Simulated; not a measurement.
**C8H12Ge (SMILES C=[CH][Ge]([CH]=C)([CH]=C)[CH]=C): density, localisation and related maps**

The calculation's input:

```
crystal:
  periodic: [false, false, false]
  atoms:
    - {symbol: C, position_ang: [-1.414439, 2.000386, -0.839197]}
    - {symbol: C, position_ang: [-0.171779, 1.551009, -0.706389]}
    - {symbol: Ge, position_ang: [0.256800, -0.099398, 0.225376]}
    - {symbol: C, position_ang: [1.778347, 0.188003, 1.401061]}
    - {symbol: C, position_ang: [2.292861, 1.385260, 1.656244]}
    - {symbol: C, position_ang: [-1.283157, -0.673934, 1.266838]}
    - {symbol: C, position_ang: [-2.061366, -1.688408, 0.908054]}
    - {symbol: C, position_ang: [0.685451, -1.481658, -1.074179]}
    - {symbol: C, position_ang: [0.390659, -1.375530, -2.364604]}
    - {symbol: H, position_ang: [-1.642872, 2.913863, -1.382490]}
    - {symbol: H, position_ang: [-2.261754, 1.471538, -0.410665]}
    - {symbol: H, position_ang: [0.640273, 2.115589, -1.160695]}
    - {symbol: H, position_ang: [2.226349, -0.682965, 1.876806]}
    - {symbol: H, position_ang: [1.886876, 2.291269, 1.214588]}
    - {symbol: H, position_ang: [3.143414, 1.518259, 2.319954]}
    - {symbol: H, position_ang: [-1.512002, -0.131934, 2.182626]}
    - {symbol: H, position_ang: [-2.920957, -1.993858, 1.499438]}
    - {symbol: H, position_ang: [-1.872192, -2.260011, 0.003250]}
    - {symbol: H, position_ang: [1.188132, -2.381742, -0.724468]}
    - {symbol: H, position_ang: [0.636523, -2.156940, -3.079229]}
    - {symbol: H, position_ang: [-0.109766, -0.497999, -2.765417]}
basis:
  gaussian: {orbitals: def2-TZVPP}
hamiltonian: {xc: pbe0, dispersion: d4}
output: {orbitals: {seedname: orbitals}}
```

Launched as:

```sh
dft run in.yaml --threads 4 --pin off --events-out ev --progress --plain --max-ram 63488MiB --backend cuda --devices 0, --max-vram 37GiB
```

Geometry: PBE0-D4/def2-TZVP.

The calculation used RKS PBE0-D4/def2-TZVPP.

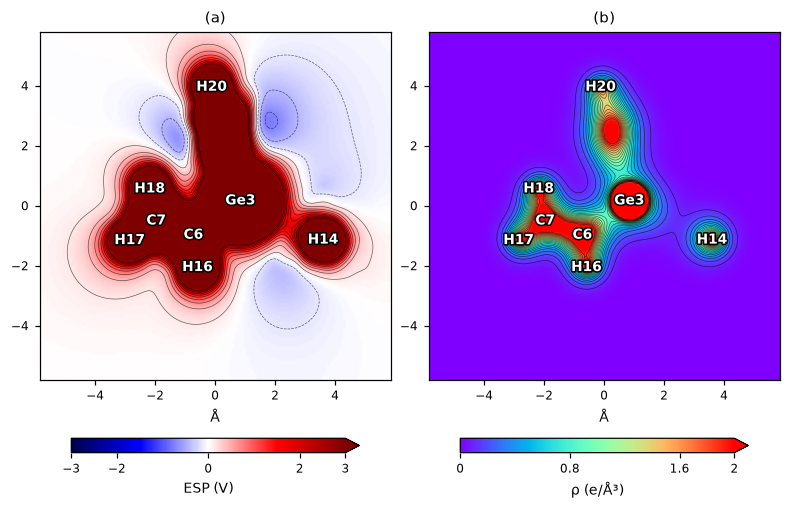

Figure 1. (a) molecular electrostatic potential; (b) electron density on the plane of atoms Ge3, C6 and C7.

Describe what can be read from this map.

Atoms in the plane: Ge, C and H. C–C (1.33 Å): the density is about 2.4 e/Å³ at the midpoint. C–Ge (1.95 Å): the density is about 0.89 e/Å³ at the midpoint. C–H (1.09 Å): the density is about 2 e/Å³ at the midpoint. In this plane, outside the dense part of the molecule, the potential is most negative (−0.8 V) near C9, which lies off the plane.

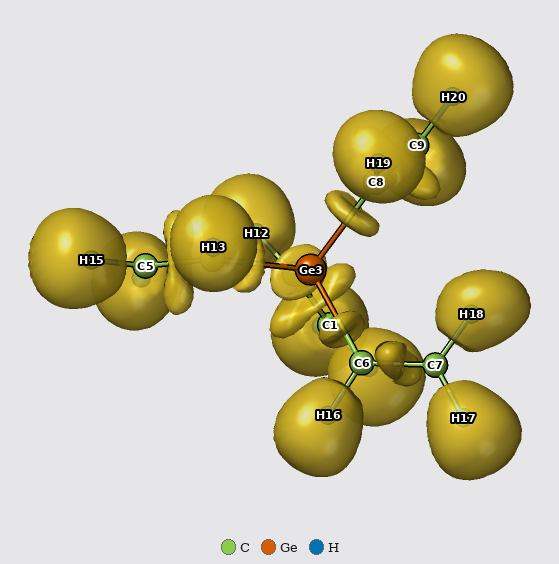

Figure 2. Isosurface of the ELF at 0.85 (yellow), seen from one side. Only the valence region is drawn (cores and ρ < 0.01 e/Å³ removed).

Describe the localisation domains.

The surface consists of four regions between bonded C–C atoms (shared pairs), twelve regions around hydrogen nuclei and four lobes of the valence shell of C pointing towards Ge (polar bonds). Along the contacts the grid gives the following. C–C (1.33 Å): the ELF peaks at about 0.90 between the atoms: a multiple bond. C–Ge (1.94 Å): the ELF peaks at about 0.95 in the valence shell of C, 0.7 Å from its nucleus, and is about 0.70 at the midpoint.

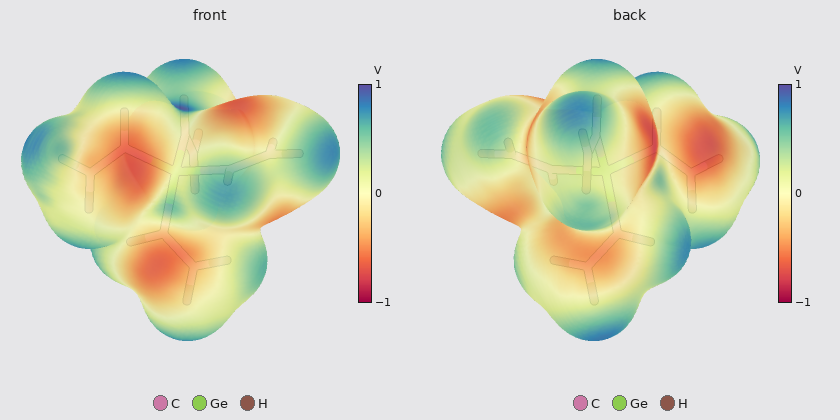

Figure 3. The electrostatic potential painted on the density surface at 0.002 e/bohr³, seen from the front and from behind; red is negative and blue positive.

Describe the electrostatic potential map.

The most negative region (about −0.7 V, or −16 kcal/mol for a unit charge) lies over the π face of the C atoms, the most positive (about +0.8 V, or +18 kcal/mol for a unit charge) over the Ge and H atoms.

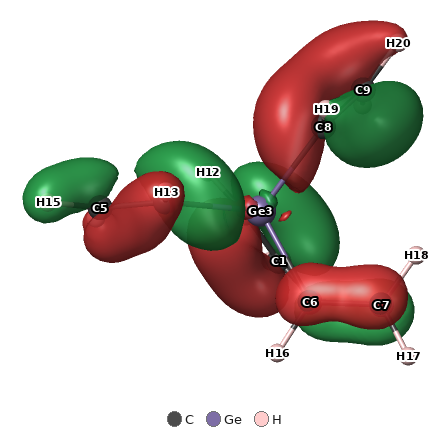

Figure 4. The HOMO−1 at ±0.1 Å⁻³ᐟ² (green and red are the two phases), seen from one side.

What is the character of this orbital?

It lies mainly on C8 (about 15 %), C9 (about 15 %), C4 (about 15 %), C1 (about 10 %), C2 (about 10 %) and Ge3 (about 10 %). Its energy is −7.64 eV.

Timing: the PBE0-D4/def2-TZVPP single point behind this (21 atoms in its input) needed 3.7 s on one NVIDIA H100 GPU, with 4 threads of AMD EPYC 7R13. The host and GPU were shared with other jobs. The program was a development build.
